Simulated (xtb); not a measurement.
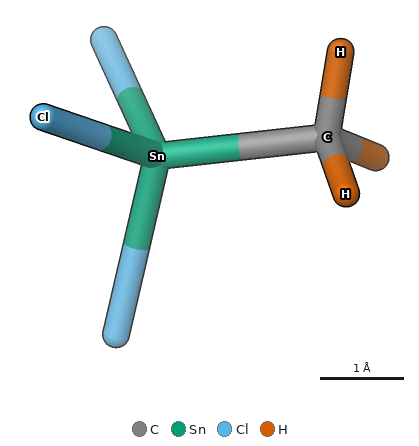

Figure 1. The structure (stick view, seen at a tilt). Sticks mark near contacts.

## Run report: CH3Cl3Sn, polarizability calculation

System: CH3Cl3Sn, SMILES [CH3][Sn]([Cl])([Cl])[Cl].
Method: PTB (xtb 6.7.1 later snapshot).

The geometry comes from this level: PBE0-D4/def2-TZVP.

The input (mol.xyz):
```
8

C     -0.87967    -0.26822     0.85005
Sn     0.60465     0.18433    -0.58423
Cl     2.47929    -1.14166    -0.34033
Cl    -0.15323    -0.12445    -2.74348
Cl     1.31518     2.37632    -0.43480
H     -1.17648    -1.30813     0.72321
H     -0.46011    -0.11073     1.84240
H     -1.72964     0.39254     0.68717
```

Run on 1 thread of Arm Neoverse V1, 24 GiB of memory available, shared host.

Command:
```bash
xtb mol.xyz --ptb --alpha | tee out.txt
```

The program's output:
```
* xtb version 6.7.1
   ID    Z sym.   atoms
    1    6 C      1
    2   50 Sn     2
    3   17 Cl     3-5
    4    1 H      6-8

           -------------------------------------------------
          |                Calculation Setup                |
           -------------------------------------------------

          program call               : xtb mol.xyz --ptb --alpha
          coordinate file            : mol.xyz
          omp threads                :                     1

           -------------------------------------------------
          |                      P T B                      |
           -------------------------------------------------

                              @@@ @

          ...................................................
          :                      SETUP                      :
          :.................................................:
          :  # atomic orbitals                  80          :
          :  # shells                           34          :
          :  # electrons                        32          :
          :  # open shells                       0          :
          :  max. iterations                     2          :
          :  Hamiltonian                       PTB          :
          :  PC potential                    false          :
          :  electronic temp.          300.0000000     K    :
          :  -> integral cutoff          0.2500000E+02      :
          :  verbosity level                     2          :
          ...................................................

          --- Calculation progress: ---
              1st iteration...
              2nd iteration...
          --- Two-step SCF done. ---

           -------------------------------------------------
          |                Property Printout                |
           -------------------------------------------------

    * Orbital Energies and Occupations

         #    Occupation            Energy/Eh            Energy/eV
      -------------------------------------------------------------
         1        2.0000           -0.9609150             -26.1478
       ...           ...                  ...                  ...
         4        2.0000           -0.8786598             -23.9095
         5        2.0000           -0.6621416             -18.0178
         6        2.0000           -0.5724450             -15.5770
         7        2.0000           -0.5723930             -15.5756
         8        2.0000           -0.5262128             -14.3190
         9        2.0000           -0.5258487             -14.3091
        10        2.0000           -0.5124321             -13.9440
        11        2.0000           -0.4687138             -12.7544
        12        2.0000           -0.4681948             -12.7402
        13        2.0000           -0.4634865             -12.6121
        14        2.0000           -0.4598119             -12.5121
        15        2.0000           -0.4594257             -12.5016
        16        2.0000           -0.4454399             -12.1210 (HOMO)
        17                          0.0792658               2.1569 (LUMO)
        18                          0.1066644               2.9025
        19                          0.1068924               2.9087
        20                          0.1084081               2.9499
        21                          0.1555332               4.2323
        22                          0.1555711               4.2333
        23                          0.2053387               5.5875
        24                          0.2066695               5.6238
        25                          0.2067296               5.6254
        26                          0.2305460               6.2735
        27                          0.2305935               6.2748
       ...                                ...                  ...
        80                         90.3696413            2459.0831
      -------------------------------------------------------------
                  HL-Gap            0.5247057 Eh           14.2780 eV
             Fermi-level            0.0000000 Eh            0.0000 eV

    * Atomic partial charges (q)     Shell populations (p)
    ------------------------------------------------------------------------------------
      #  sym   q                     1          2          3          4          5
    ------------------------------------------------------------------------------------
      1  C    -0.27363               0.56814    0.29478    2.20415    1.08009    0.12646
      2  Sn    0.58628               0.65395    0.21345    1.31485    0.33531    0.89617
      3  Cl   -0.15408               1.30324    0.51927    4.03720    1.27012    0.02426
      4  Cl   -0.15459               1.30322    0.51927    4.03756    1.27029    0.02426
      5  Cl   -0.15428               1.30320    0.51926    4.03727    1.27029    0.02426
      6  H     0.05010               0.66067    0.12940    0.15983
      7  H     0.05010               0.66066    0.12942    0.15982
      8  H     0.05010               0.66066    0.12941    0.15983
    ------------------------------------------------------------------------------------
      total:   0.00000

Wiberg/Mayer (AO) data.
largest (>0.10) Wiberg bond orders for each atom

 ---------------------------------------------------------------------------
     #   Z sym  total        # sym  WBO       # sym  WBO       # sym  WBO
 ---------------------------------------------------------------------------
     1   6      3.976 --     7      0.997     8      0.997     6      0.997
                             2      0.910
     2  50      3.654 --     1      0.910     5      0.903     3      0.903
                             4      0.903
     3  17      1.013 --     2      0.903
     4  17      1.013 --     2      0.903
     5  17      1.013 --     2      0.903
     6   1      1.035 --     1      0.997
     7   1      1.035 --     1      0.997
     8   1      1.035 --     1      0.997
 ---------------------------------------------------------------------------

Topologies differ in total number of bonds
Writing topology from bond orders to xtbtopo.mol

 --------------------------------------
    Molecular dipole moment (a.u.)
    X        Y        Z
 --------------------------------------
   -0.8616  -0.2638   0.8359
 --------------------------------------
    Total dipole moment (a.u. / Debye):
    1.2291   3.1241

 --------------------------------------
    Molecular quadrupole tensor: (a.u.)
         X         Y         Z
    X   -0.0449
    Y    0.0758    0.1093
    Z   -0.2794   -0.0846   -0.0644

 --------------------------------------
    Numerical polarizability tensor: (a.u.)
         X         Y         Z
    X   70.0072   -0.4086    1.2598
    Y   -0.4086   71.1661    0.3879
    Z    1.2598    0.3879   70.0790
 --------------------------------------
    Total isotropic dipole polarizability (a.u. / Å³):
   70.4174  10.4348

------------------------------------------------------------------------
------------------------------------------------------------------------
 total:
 *  cpu-time:     0 d,  0 h,  0 min,  0.030 sec
 * ratio c/w:     1.000 speedup
 SCF:
 *  cpu-time:     0 d,  0 h,  0 min,  0.028 sec
 * ratio c/w:     1.000 speedup
```

Standard error:
```
normal termination of xtb
```

Summary:

```csv
quantity,value
outcome,converged
electrons treated,32
HOMO,−12.12 eV
LUMO,2.16 eV
dipole moment,3.12 D
peak memory,0.076 GiB
```
